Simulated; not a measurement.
WSe: geometry relaxation (part 1 of 3)

The run: geometry relaxation of WSe (4 atoms in the cell). Method and program: DFT r2SCAN+U, scalar-relativistic, plane waves, PAW, Ueff = 6.2 eV on W d, spin-polarised.

The structure was built on a prototype by a generator; it need not be a known phase. Figures and captions count atoms from 1; the log counts them from 0 in places.

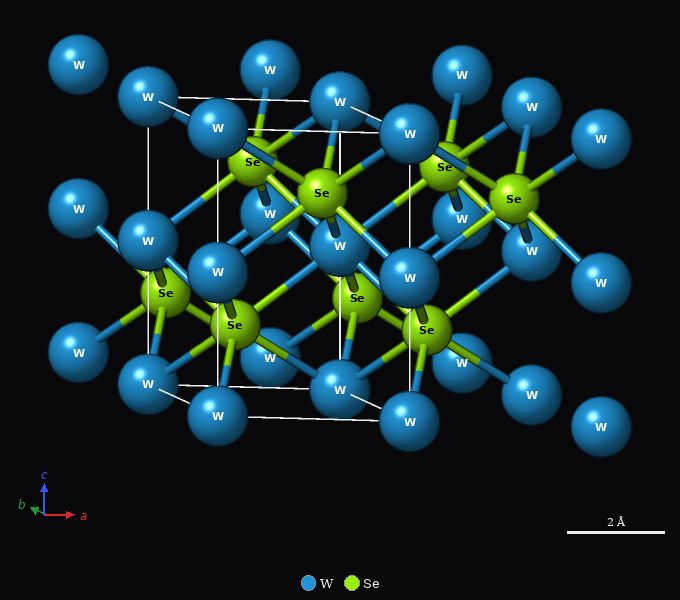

Fig. 1: The structure as given in the input (ball-and-stick view of the cell of the calculation, repeated 2 × 2 × 1, seen slightly off an axis). An atom can appear more than once, as a periodic image.

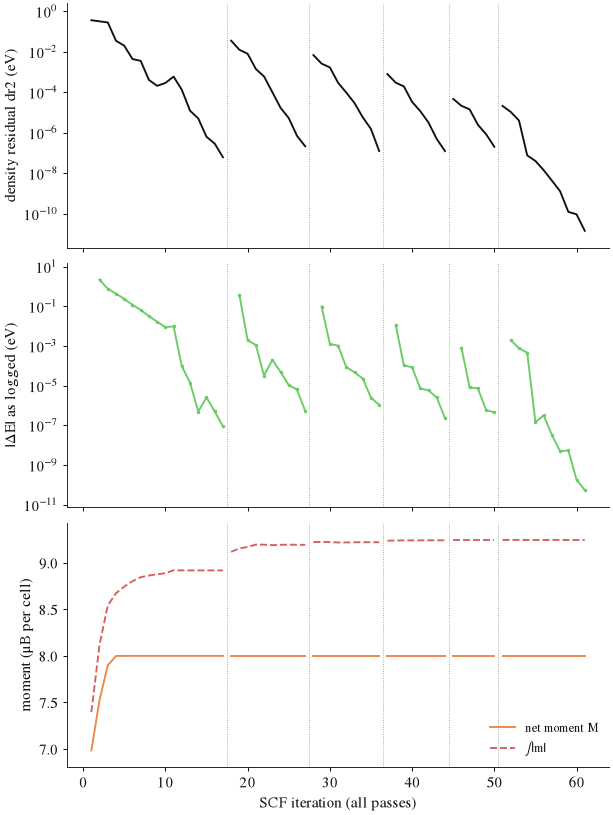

Fig. 2: Convergence of the self-consistent field: density residual dr2, size of the energy change and magnetic moment against the SCF iteration. The dotted lines part the SCF passes of the relaxation: geometry steps, rejected trials and re-solves on a re-selected basis. The 6 passes take 6 to 17 iterations each, 61 in all. The net moment goes from 7.0 to 8.0 μB per cell.

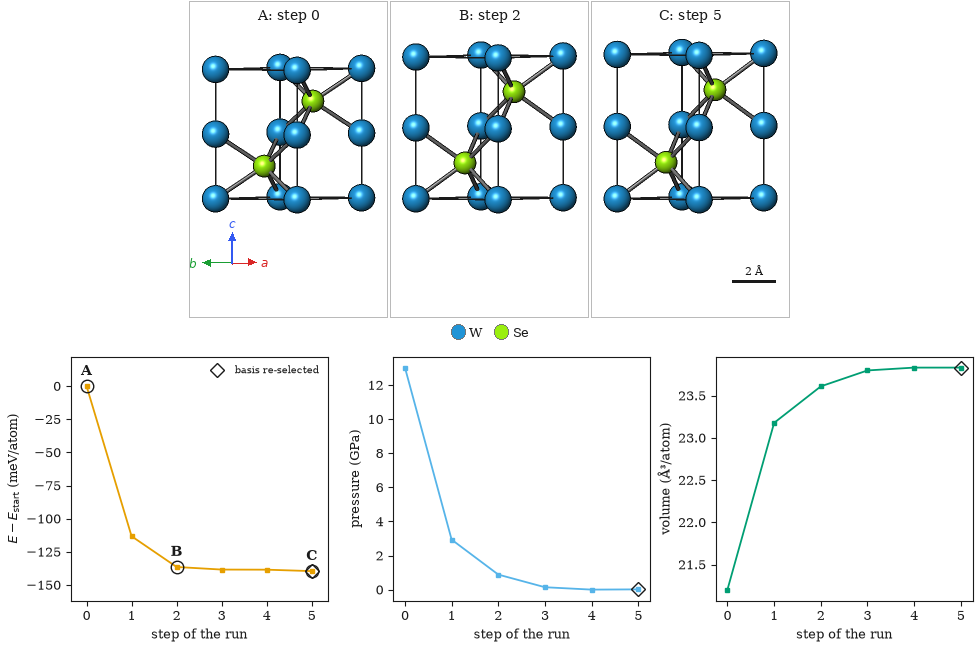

Fig. 3: Frames of the relaxation (ball-and-stick view of the cell of the calculation, seen at an oblique angle) above the curves, on which the letters mark them (the first geometry is step 0 here and step 1 in the log).

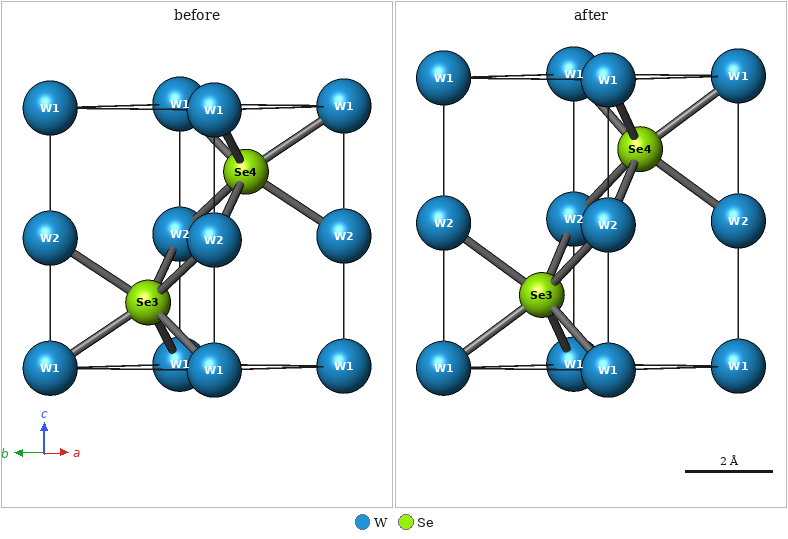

Fig. 4: Before (left) and after (right) the relaxation, at one scale (ball-and-stick view of the cell of the calculation, seen at an oblique angle). The atoms keep their places relative to the cell (all moves are under 0.005 Å). The drawn cell changes as follows: a = b 4.022 → 4.037 Å (+0.4 %), c 6.053 → 6.753 Å (+11.6 %); the volume changes by +12.4 %. Among the contacts that change: W1–Se3 2.772 → 2.878 Å. Among the angles that change: W1–Se3–W2 66.2° → 71.8°, Se3–W1–Se4 87.0° → 90.9°, Se3–W1–Se3 93.0° → 89.1°. The space group stays P6_3/mmc (No. 194). After 4 geometry steps the energy has fallen by 138 meV per atom. All forces vanish by symmetry, so only the cell relaxes. The pressure goes from 13.02 to 0.02 GPa. A last SCF at the same geometry on a re-selected plane-wave basis shifts the energy by −1.1 meV per atom. (Atoms are counted from 1 in the order of the input.)

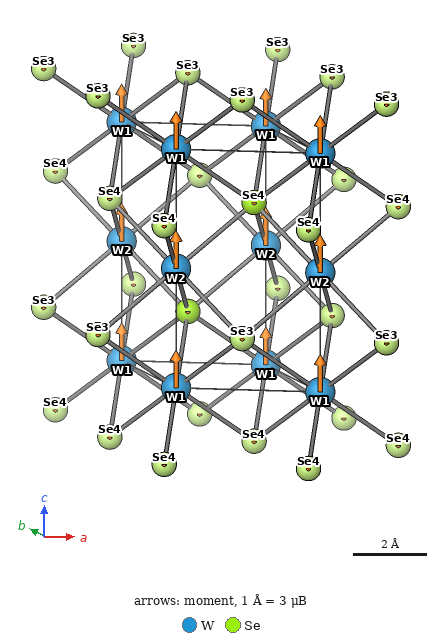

Fig. 5: Magnetic moments of the sites as orange arrows (ball-and-stick view of the cell of the calculation, seen slightly off an axis; neighbours outside the cell are drawn fainter; atoms are numbered from 1 in the order of the input); small moments hardly show. The run is collinear, so the axis drawn is arbitrary. Site moments: W1, W2 (3.27 μB); Se3, Se4 (−0.27 μB). They are counted near the atoms and needn't add up to the moment of the cell.

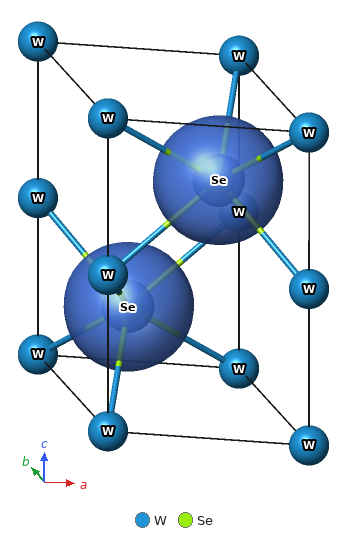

Fig. 6: Isosurface of the electron localisation function at 0.6 (blue), seen at an oblique angle. Only the valence region is drawn (cores and ρ < 0.01 e/Å³ removed). Sticks mark near contacts. The outline is the cell set on symmetry axes. Profiles from the grid: W–Se (2.88 Å): the ELF is about 0.40 at the midpoint. In a PAW calculation such maps are meaningful between the atoms, not at the nuclei.

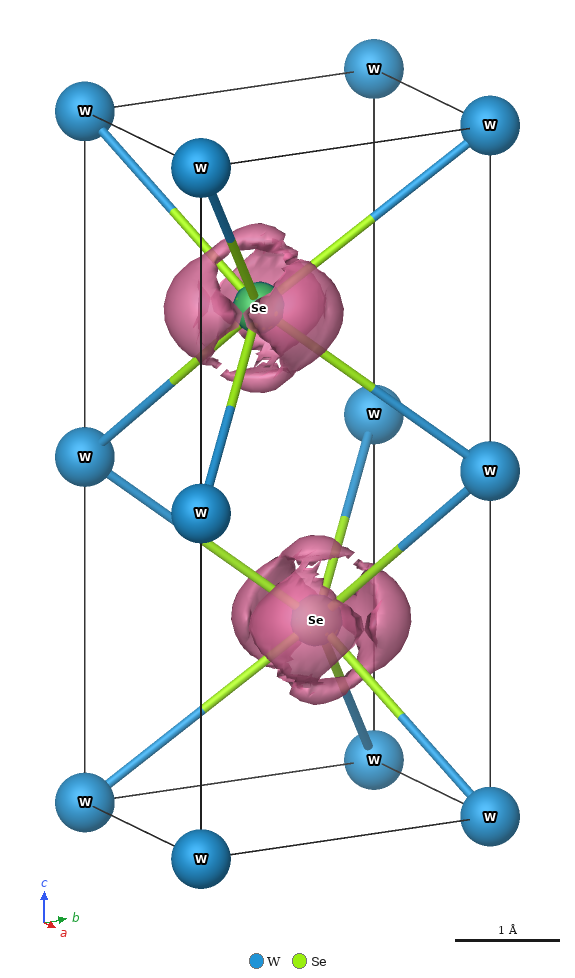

Fig. 7: Isosurfaces of the spin density (up minus down) at +0.06 (teal) and −0.06 e/Å³ (pink), seen slightly off an axis. Sticks mark near contacts. The outline is the cell set on symmetry axes. The cell of the calculation (4 atoms) carries 8.0 μB net.

The input and output of the run follow.

## The input
```yaml
crystal:
  lattice:
    - [4.0222006748, 0.0, 0.0]
    - [-2.0111003374, 3.4833279635, 0.0]
    - [0.0, 0.0, 6.0534267228]
  atoms:
    - { symbol: W, position: [0.0, 0.0, 0.0], spin: 2.43 }
    - { symbol: W, position: [0.0, 0.0, 0.5], spin: 2.43 }
    - { symbol: Se, position: [0.3333333333, 0.6666666667, 0.25], spin: -0.18 }
    - { symbol: Se, position: [0.6666666667, 0.3333333333, 0.75], spin: -0.18 }
basis:
  ecutwfc: 500
kpoints:
  mp_grid: { grid: [12, 12, 8] }
hamiltonian:
  xc: r2scan
  hubbard: { sites: [{ species: W, l: d, u_eff: 6.2 }] }
scf:
  occupations: { method: gaussian, width: 0.1 }
output:
  forces: true
  stress: true
  eigenvalues: true
  populations: true
  write_density: true
  write_potential: true
  elf: true
  volumetric_format: npy
magnetization:
  spin_polarized: true
relax:
  adjacent_minimum: "off"
  f_tol: 0.01
  max_steps: 80
  cell: { stress_tol: 0.05 }
```

Run as:
```bash
dft run input.yaml --threads 1 --pin off --max-ram 2560MiB --backend cpu --events-out ev --progress --plain --runs-dir out
```

## The program's output
```
W: projections on atomic orbitals take those of the free atom [Kr 4d10 4f14] 5s2 5p6 5d4 6s2, of charge +0.00 (hamiltonian.pseudopotentials.projection_atoms); the dataset's partial waves leave at most 6.5e-5 of an orbital's norm unspanned inside its sphere
Se: projections on atomic orbitals take those of the free atom [Ar] 3d10 4s2 4p4, of charge +0.00 (hamiltonian.pseudopotentials.projection_atoms); the dataset's partial waves leave at most 2.3e-6 of an orbital's norm unspanned inside its sphere
Engine: dft, aarch64-unknown-linux-gnu
Pseudopotentials: kind: paw
Pseudopotential: W, paw, valence charge 14, recommended cutoff 500 eV (meta_gga), W.paw
Pseudopotential: Se, paw, valence charge 16, recommended cutoff 500 eV (meta_gga), Se.paw
Functional definition: r2SCAN
  parameter k0 = 0.174
  parameter k1 = 0.065
  parameter a1 = 4.9479
  exchange = r2scan_x(k0 = k0, k1 = k1, a1 = a1)
  correlation = r2scan_c
Crystal: 4 atoms, lattice volume = 84.812 Å³
Basis set: ecut = 500 eV, 2225 PW (Γ), exchange–correlation on 120×120×180 points (64 copies of the dense FFT grid, shifted against one another)
Bands: 40, of which v1, the nominal top of the filled ones, is band 30 counted from 1 (29 counted from 0)
Symmetry: 24 space group operations
Space group: P63/mmc (ITA 194), of the structure as read, at distance tolerance 4.4e-5 Å
Magnetic group: BNS 194.263 (UNI 1493), of the structure as read, at distance tolerance 4.4e-5 Å
k-points: 95 of 1152
Non-local potential: W, projectors of the file, l = 0: 3, l = 1: 2, l = 2: 2, l = 3: 1
Non-local potential: Se, projectors of the file, l = 0: 2, l = 1: 2, l = 2: 3, l = 3: 1
PAW form: soft (Blöchl's): semilocal exchange-correlation on the pseudo side does not see the compensation charge
PAW frozen core: W, regenerated for the run's functional (the file was generated under x = pbe(κ = 0.804, μ = 0.2195149727645171), c = pbe(β = 0.06672455060314922))
PAW frozen core: Se, regenerated for the run's functional (the file was generated under x = pbe(κ = 0.804, μ = 0.2195149727645171), c = pbe(β = 0.06672455060314922))
PAW one-centre angular grid: W, 590 points (default); XC on 160 Gauss nodes
PAW one-centre angular grid: Se, 590 points (default); XC on 160 Gauss nodes
Initial density: superposition of atomic densities (chi_scale 0.1, normalization cell)
Starting moments: Σ|m| = 5.22 μB on 4 of 4 sites
Initial wavefunctions: pseudopotential atomic-orbital guess
Functional: x = r2scan, c = r2scan; τ floored in thin density (d = 2e-4 eV/Å³)
iter 1 solved again at ethr=5.91e-4 eV; its pass at ethr=3.10e-3 eV (dr2=3.55e-1 eV) is discarded
SCF iter   1: F=—  HF=-31735.664775 eV  |F-HF|=—  |Δ(HF+E_count)|=         —  Δρ=3.32e-2 (↑3.32e-2 ↓2.98e-2)  dr2=3.55e-1  dr2_τ=9.96e-2  dr2_m=6.81e-1  M=6.985 μB ∫|m|=7.396 μB  β_m=1.00  ethr=5.91e-4  ⟨swp⟩=1.0  Hψ=39520  notcnv=0
preconditioner: auto → Kerker (q_TF=auto, 2.575 Å⁻¹)  [metal: Δε(μ)=0.004 eV  Ē_g=9.653 eV  σ=0.100 eV  W_gap=0.02  n_scr=22 (ndim 8)  ℏωp=19.8 eV  f_vac=0.000  D(μ)=1.98/eV (n_scr^D=8)]
spin=Collinear: Kerker preconditioning applied to the charge; magnetization (m = ρ↑ − ρ↓) channel mixes plain (no charge-response kernel on spin).
SCF iter   2: F=—  HF=-31737.873858 eV  |F-HF|=—  |Δ(HF+E_count)|=    2.21e0  Δρ=1.41e-2 (↑1.41e-2 ↓1.08e-2)  dr2=3.14e-1  dr2_τ=7.67e-3  dr2_m=5.23e-2  M=7.528 μB ∫|m|=8.123 μB  β_m=1.00  ethr=5.91e-4  ⟨swp⟩=2.6  Hψ=14206  notcnv=0  κ⁻¹=1.0e0(r=1)
SCF iter   3: F=—  HF=-31738.619255 eV  |F-HF|=—  |Δ(HF+E_count)|=   7.45e-1  Δρ=1.13e-2 (↑1.13e-2 ↓8.53e-3)  dr2=2.76e-1  dr2_τ=3.45e-3  dr2_m=2.28e-2  M=7.899 μB ∫|m|=8.541 μB  β_m=1.00  ethr=5.24e-4  ⟨swp⟩=1.9  Hψ=10636  notcnv=0  defer=219  κ⁻¹=3.8e-2(r=2)
SCF iter   4: F=—  HF=-31739.054746 eV  |F-HF|=—  |Δ(HF+E_count)|=   4.35e-1  Δρ=4.51e-3 (↑4.51e-3 ↓2.69e-3)  dr2=3.44e-2  dr2_τ=2.28e-3  dr2_m=4.23e-3  M=7.999 μB ∫|m|=8.673 μB  β_m=1.00  ethr=4.59e-4  ⟨swp⟩=2.4  Hψ=12653  notcnv=0  defer=236  κ⁻¹=7.4e-4(r=3)
SCF iter   5: F=—  HF=-31739.288912 eV  |F-HF|=—  |Δ(HF+E_count)|=   2.34e-1  Δρ=2.78e-3 (↑2.78e-3 ↓2.57e-3)  dr2=1.97e-2  dr2_τ=2.00e-4  dr2_m=1.07e-3  M=8.000 μB ∫|m|=8.744 μB  β_m=1.00  ethr=5.73e-5  ⟨swp⟩=1.8  Hψ=10672  notcnv=0  defer=325  κ⁻¹=7.4e-4(r=4)
SCF iter   6: F=—  HF=-31739.406343 eV  |F-HF|=—  |Δ(HF+E_count)|=   1.17e-1  Δρ=1.82e-3 (↑1.82e-3 ↓1.59e-3)  dr2=4.33e-3  dr2_τ=1.52e-4  dr2_m=6.83e-4  M=8.000 μB ∫|m|=8.802 μB  β_m=1.00  ethr=3.29e-5  ⟨swp⟩=2.3  Hψ=10583  notcnv=0  defer=347  κ⁻¹=4.4e-4(r=5)
SCF iter   7: F=—  HF=-31739.471830 eV  |F-HF|=—  |Δ(HF+E_count)|=   6.55e-2  Δρ=1.26e-3 (↑1.26e-3 ↓5.88e-4)  dr2=3.51e-3  dr2_τ=8.32e-5  dr2_m=2.68e-4  M=8.000 μB ∫|m|=8.845 μB  β_m=1.00  ethr=7.22e-6  ⟨swp⟩=2.0  Hψ=13007  notcnv=0  defer=350  κ⁻¹=8.9e-5(r=6)
SCF iter   8: F=—  HF=-31739.503245 eV  |F-HF|=—  |Δ(HF+E_count)|=   3.14e-2  Δρ=4.24e-4 (↑4.24e-4 ↓3.34e-4)  dr2=4.02e-4  dr2_τ=9.82e-6  dr2_m=3.51e-5  M=8.000 μB ∫|m|=8.863 μB  β_m=1.00  ethr=5.86e-6  ⟨swp⟩=2.1  Hψ=10421  notcnv=0  defer=349  κ⁻¹=6.6e-5(r=7)
SCF iter   9: F=—  HF=-31739.519866 eV  |F-HF|=—  |Δ(HF+E_count)|=   1.66e-2  Δρ=4.11e-4 (↑4.11e-4 ↓2.53e-4)  dr2=2.06e-4  dr2_τ=2.18e-6  dr2_m=2.66e-5  M=8.000 μB ∫|m|=8.876 μB  β_m=1.00  ethr=6.70e-7  ⟨swp⟩=2.0  Hψ=12927  notcnv=0  defer=349
Mixer restart at iter 9: flushing history
spin-set hold released at iteration 9 (site moments contracting): the magnetisation degrees of freedom join the quasi-Newton model from the next iteration; the mixer history was flushed
SCF iter  10: F=—  HF=-31739.528602 eV  |F-HF|=—  |Δ(HF+E_count)|=   8.74e-3  Δρ=3.57e-4 (↑3.57e-4 ↓2.13e-4)  dr2=2.85e-4  dr2_τ=4.32e-6  dr2_m=1.71e-5  M=8.000 μB ∫|m|=8.888 μB  β_m=1.00  ethr=3.43e-7  ⟨swp⟩=2.5  Hψ=12745  notcnv=0  defer=349  κ⁻¹=1.0e0(r=1)
SCF iter  11: F=—  HF=-31739.538258 eV  |F-HF|=—  |Δ(HF+E_count)|=   9.66e-3  Δρ=2.96e-4 (↑2.96e-4 ↓2.87e-4)  dr2=5.88e-4  dr2_τ=8.11e-7  dr2_m=8.74e-7  M=8.000 μB ∫|m|=8.919 μB  β_m=1.00  ethr=3.43e-7  ⟨swp⟩=2.3  Hψ=13113  notcnv=0  defer=349  κ⁻¹=2.5e-3(r=2)
SCF iter  12: F=—  HF=-31739.538163 eV  |F-HF|=—  |Δ(HF+E_count)|=   9.48e-5  Δρ=1.80e-4 (↑1.13e-4 ↓1.80e-4)  dr2=1.31e-4  dr2_τ=1.25e-6  dr2_m=2.24e-6  M=8.000 μB ∫|m|=8.918 μB  β_m=1.00  ethr=3.43e-7  ⟨swp⟩=2.5  Hψ=12230  notcnv=0  defer=349  κ⁻¹=1.5e-3(r=3)
SCF iter  13: F=—  HF=-31739.538149 eV  |F-HF|=—  |Δ(HF+E_count)|=   1.41e-5  Δρ=6.42e-5 (↑6.13e-5 ↓6.42e-5)  dr2=1.22e-5  dr2_τ=1.80e-7  dr2_m=6.02e-8  M=8.000 μB ∫|m|=8.918 μB  β_m=1.00  ethr=2.19e-7  ⟨swp⟩=2.0  Hψ=9110  notcnv=0  defer=349  κ⁻¹=2.7e-4(r=4)
SCF iter  14: F=—  HF=-31739.538150 eV  |F-HF|=—  |Δ(HF+E_count)|=   4.95e-7  Δρ=4.04e-5 (↑3.71e-5 ↓4.04e-5)  dr2=5.07e-6  dr2_τ=7.33e-8  dr2_m=1.48e-8  M=8.000 μB ∫|m|=8.918 μB  β_m=1.00  ethr=2.03e-8  ⟨swp⟩=2.1  Hψ=12452  notcnv=0  defer=362  κ⁻¹=1.1e-4(r=5)
SCF iter  15: F=—  HF=-31739.538152 eV  |F-HF|=—  |Δ(HF+E_count)|=   2.55e-6  Δρ=1.52e-5 (↑1.36e-5 ↓1.52e-5)  dr2=6.32e-7  dr2_τ=1.33e-8  dr2_m=1.49e-8  M=8.000 μB ∫|m|=8.918 μB  β_m=1.00  ethr=8.44e-9  ⟨swp⟩=2.0  Hψ=12927  notcnv=0  defer=362  κ⁻¹=7.0e-6(r=6)
SCF iter  16: F=—  HF=-31739.538152 eV  |F-HF|=—  |Δ(HF+E_count)|=   5.02e-7  Δρ=9.81e-6 (↑9.81e-6 ↓9.00e-6)  dr2=2.90e-7  dr2_τ=3.14e-9  dr2_m=8.11e-10  M=8.000 μB ∫|m|=8.918 μB  β_m=1.00  ethr=1.05e-9  ⟨swp⟩=2.0  Hψ=12548  notcnv=0  defer=362  κ⁻¹=1.4e-6(r=7)
SCF iter  17: F=-31739.538152 eV  HF=-31739.538152 eV  |F-HF|=5.94e-9  |Δ(HF+E_count)|=   8.83e-8  Δρ=5.33e-6 (↑4.64e-6 ↓5.33e-6)  dr2=6.16e-8  dr2_τ=2.34e-9  dr2_m=1.70e-9  M=8.000 μB ∫|m|=8.918 μB  ethr=1.67e-10  ⟨swp⟩=10.9  Hψ=48595  notcnv=0
SCF 1 converged in 17 iterations: F = -31739.538152 eV  dr2 = 6.16e-8
  greatest PAW one-centre occupation: 1.000 electrons in one spin orbital (limit 2), on the Se atom at site 3 (counted from 0), in its partial waves of l = 2
relax step   1: F+E_penalty+E_count = -31739.53815178 eV  Δ(F+E_penalty+E_count) = +0.000e0 eV  max|allowed force component| = 4.626e-18 eV/Å  Δτ_max = 0.0000 Å  P = +13.023 GPa  Ω = 84.812 Å³  (17 SCF iters, dr2 threshold 1.00e-7 eV, accepted)
Crystal: 4 atoms, lattice volume = 92.709 Å³
Basis set: ecut = 500 eV, 2357 PW (Γ), exchange–correlation on 120×120×180 points (64 copies of the dense FFT grid, shifted against one another)
Initial density: handed on by an earlier stage of this run
Starting moments: Σ|m| = 5.22 μB on 4 of 4 sites; this step starts from the density that it was given
Initial wavefunctions: those handed on with the density
iter 1 solved again at ethr=5.89e-5 eV; its pass at ethr=3.10e-3 eV (dr2=3.54e-2 eV) is discarded
```

Timing: a run of the r2SCAN+U cell relaxation behind this (4 atoms in its input) took 12 min of wall time on one thread of Arm Neoverse V1, with a peak memory of 1.3 GiB. The host was shared, so the time is rough. The program was a development build.
